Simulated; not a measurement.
```
Li Si I
1.0
     5.39553    0.00000    0.00000
     0.00000    5.39553    0.00000
     0.00000    0.00000    7.76880
Li Si I
1 1 5
Direct
  0.00000 0.00000 0.50000
  0.50000 0.50000 0.00000
  0.00000 0.00000 0.00000
  0.50000 0.00000 0.72858
  0.00000 0.50000 0.72858
  0.50000 0.00000 0.27142
  0.00000 0.50000 0.27142
```

Space group P4/mmm; a cell that goes back to a database of computed crystals (as listed there, or changed since), not necessarily the ambient phase; started from the SiSnPd5-123 prototype, which need not be the ambient phase.

Computed with an electronic-structure code, DFT, r2SCAN+rVV10, plane waves, PAW.

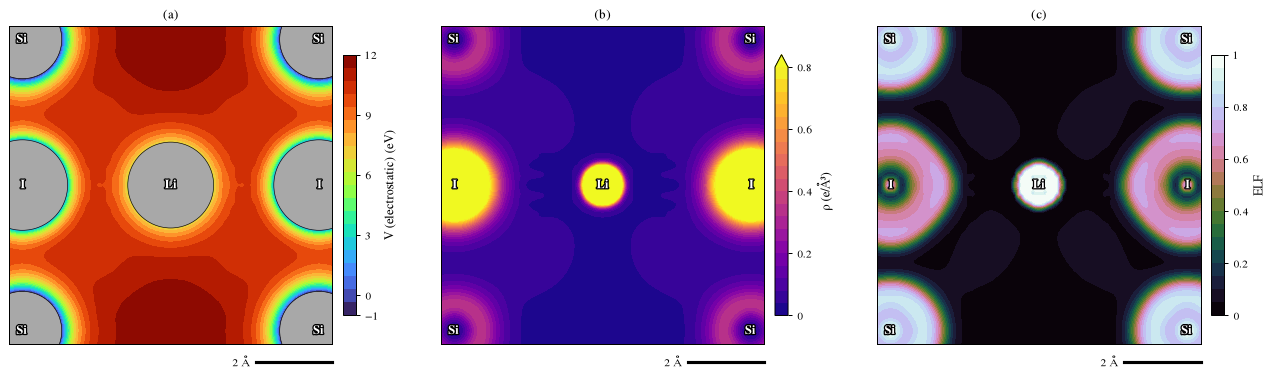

LiSiI5. (a) electrostatic potential (local pseudopotential plus Hartree) felt by an electron; (b) valence electron density; (c) ELF on the (110) plane of the conventional cell. Grey discs cover the atomic cores in the potential map.

The density is the valence pseudo-density of a PAW calculation; it isn't the true density close to the nuclei.

> Interpret the plot.

The section cuts through Li, Si and I sites. Si–I (3.82 Å): the density is about 0.06 e/Å³ at the midpoint; the ELF is about 0.10 at the midpoint: no shared electron pair shows on this line. Between the atoms the lowest density in this plane is 0.003 e/Å³. The features right at Li lie inside the PAW spheres, where the map follows smoothed inner orbitals and isn't to be read closely. Outside the cores the potential energy rises away from the atoms and is highest about 3.2 Å from the nearest atoms; its zero is arbitrary.

Run time: the r2SCAN+rVV10 relaxation behind this (7 atoms in its input) took 60 s of wall time on 4 threads of Arm Neoverse V1, with a peak memory of 1.3 GiB. Launch command: `dft run input.yaml --threads 4 --pin off --max-ram 4608MiB --backend cpu --events-out ev --progress --plain --runs-dir out`. The host was shared, so the time is rough. The program was a development build.
